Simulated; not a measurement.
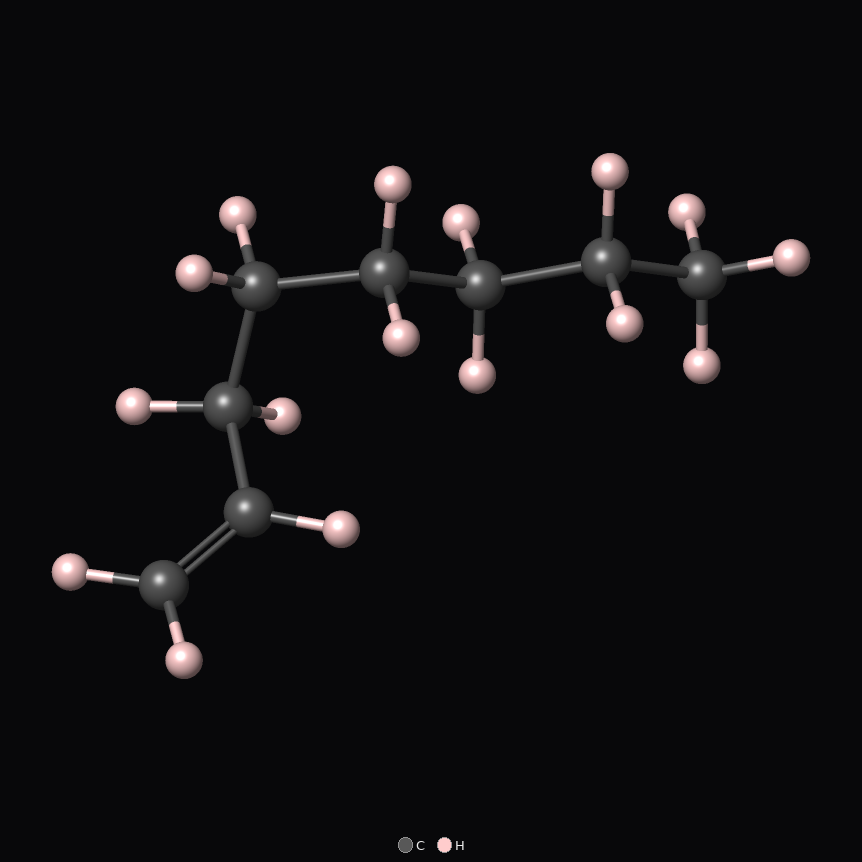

Figure made from data computed with an electronic-structure code.

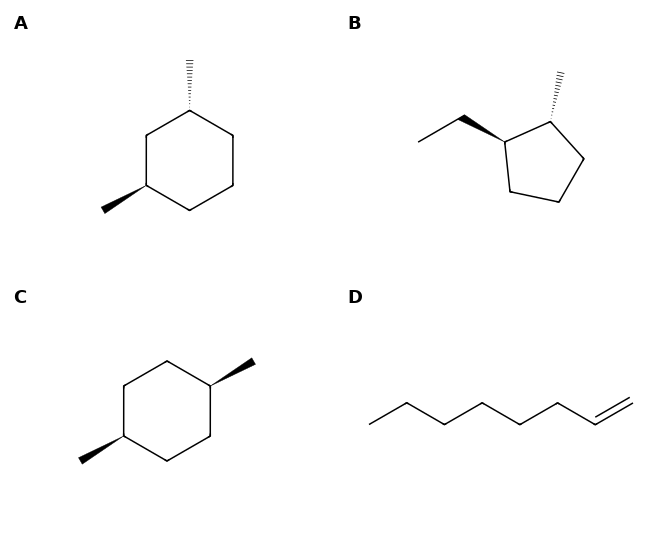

**Which structural formula matches the 3D model?**

D, `C=CCCCCCC`.

Run times: 4 timed runs behind this (inputs of 24 atoms) took 7 to 18 s of wall time each, on one NVIDIA H100 GPU, with 4 threads of AMD EPYC 7R13. The hosts and some GPUs were shared with other jobs. The program was a development build.
